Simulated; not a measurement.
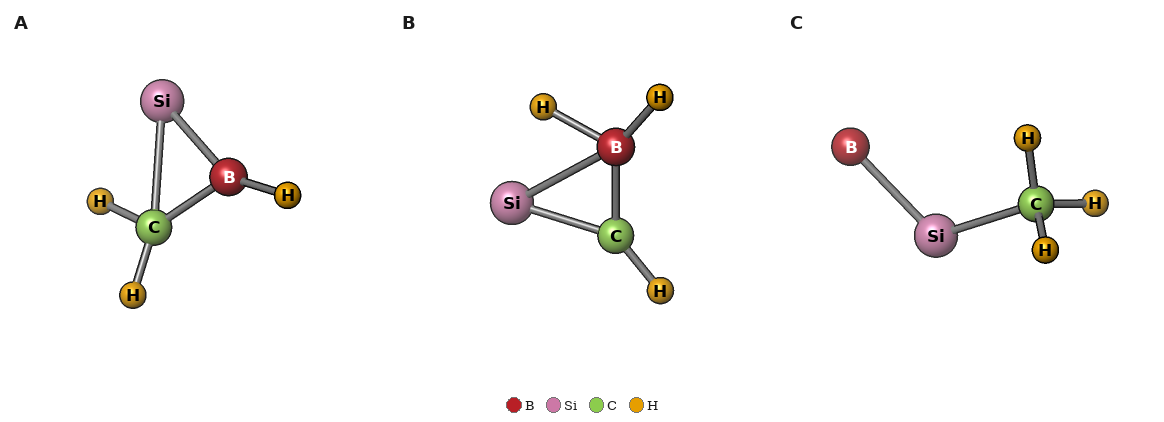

3 stationary structures of one formula. Geometries: PBE0-D4/def2-TZVP. Electronic energies: r2SCAN-D4/def2-TZVPP, without zero-point energy. No frequency run is at hand to confirm each as a minimum.

> Rank them by energy, lowest first.

B is lowest (Cs); A lies 1.051 eV above it (Cs), C lies 4.315 eV above it (Cs).

Timing: 3 timed runs behind this (r2SCAN-D4/def2-TZVPP) took 2.5 to 4.2 s of wall time each, on 2 threads of Arm Neoverse V1 or Arm Neoverse V2. Shared hosts; development build.
